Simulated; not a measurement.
C4H2BrFO (SMILES Fc1ccc(Br)o1)

```
atom    x (Å)    y (Å)    z (Å)
   C  -0.3765  -1.9594  -0.7468
   C  -0.0606  -0.8575  -1.4968
   C   0.4573   0.0987  -0.5496
   C   0.4052  -0.5144   0.6789
  Br   0.8861   0.0508   2.3858
   F  -0.8829  -3.1341  -1.0586
   O  -0.1075  -1.7844   0.5687
   H  -0.1810  -0.7435  -2.5780
   H   0.8211   1.1103  -0.7546
```

Geometry: PBE-D3(BJ)/def2-SVP.

The calculation used an electronic-structure code, isolated molecule in a Gaussian basis; Kohn-Sham density functional theory, functional PBE0.

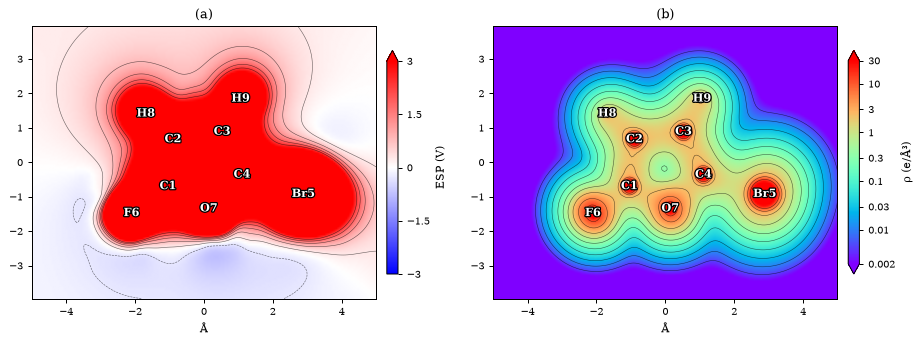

Figure 1. (a) molecular electrostatic potential; (b) electron density on the molecular plane.

Read the bonding off the picture.

Answer.
- The plane passes through C, Br, F, O and H nuclei.
- C–F (1.32 Å): ρ at the midpoint is about 2.5 e/Å³.
- C–O (1.35 Å): ρ is about 2.4 e/Å³ halfway, with its minimum of 2 e/Å³ about 0.5 Å from C.
- C–C (1.37 Å): the density is about 2.1 e/Å³ at the midpoint.
- C–Br (1.86 Å): the density is about 1.2 e/Å³ at the midpoint.
- C–H (1.09 Å): ρ is about 2 e/Å³ halfway.
- In this plane, outside the dense part of the molecule, the potential is most negative (−0.8 V) near O7.

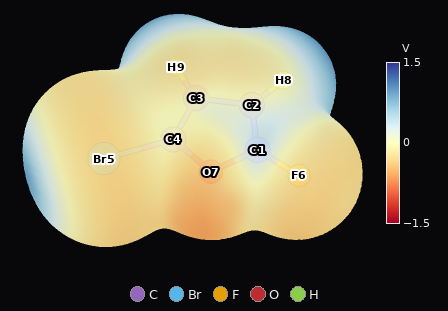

Figure 2. The molecular electrostatic potential painted on the density surface at 0.001 e/bohr³, seen at a tilt; red is negative and blue positive.

Where is the surface potential most negative and most positive?

Answer. The most negative region (about −0.6 V) lies over O7, the most positive (about +1.1 V) over H8 and H9. Br5 shows a σ-hole: about +0.9 V at the tip opposite its bond, against about −0.3 V on its flanks.

How polar is the molecule by this calculation?

Answer. Its dipole moment is 1.81 D.

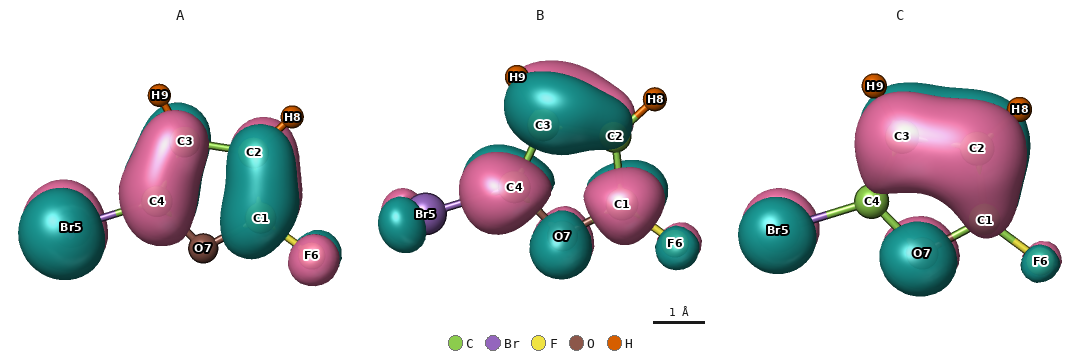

Figure 3. Three frontier orbitals at ±0.1 Å⁻³ᐟ² (teal and pink are the two phases), in no order.

Order the three orbitals by energy and name them.

Answer. C is the HOMO−1 (−8.77 eV). Its weight (Hirshfeld) is mainly on C2 (about 30 %), C3 (about 25 %), O7 (about 15 %), C1 (about 10 %) and Br5 (about 10 %); it changes sign across the molecular plane (π type); π-bonding across C2–C3; π-antibonding (a node) across C1–O7. A is the HOMO (−6.70 eV). It lies mainly on C4 (about 20 %), Br5 (about 20 %), C1 (about 20 %), C3 (about 15 %), C2 (about 15 %) and F6 (about 5 %); it changes sign across the molecular plane (π type); π-bonding across C1–C2 and C3–C4; π-antibonding (a node) across C2–C3 and C4–Br5. B is the LUMO (−0.36 eV). Its weight (Hirshfeld) is mainly on C4 (about 25 %), C1 (about 20 %), C3 (about 20 %), O7 (about 15 %), Br5 (about 10 %) and C2 (about 10 %); it changes sign across the molecular plane (π type); π-bonding across C2–C3; π-antibonding (a node) across C1–C2, C1–O7, C3–C4 and C4–Br5.

What is the HOMO–LUMO gap?

Answer. 6.34 eV between the orbital energies.

Timing: the run behind this (9 atoms in its input) needed 12 s of wall time on 2 threads of Intel Xeon at 2.7 GHz. The command was `dft run input.yaml --threads 2 --pin off --max-ram 4350MiB --events-out events.jsonl --progress --plain --runs-dir runs`. The host was shared, and the program was a development build.
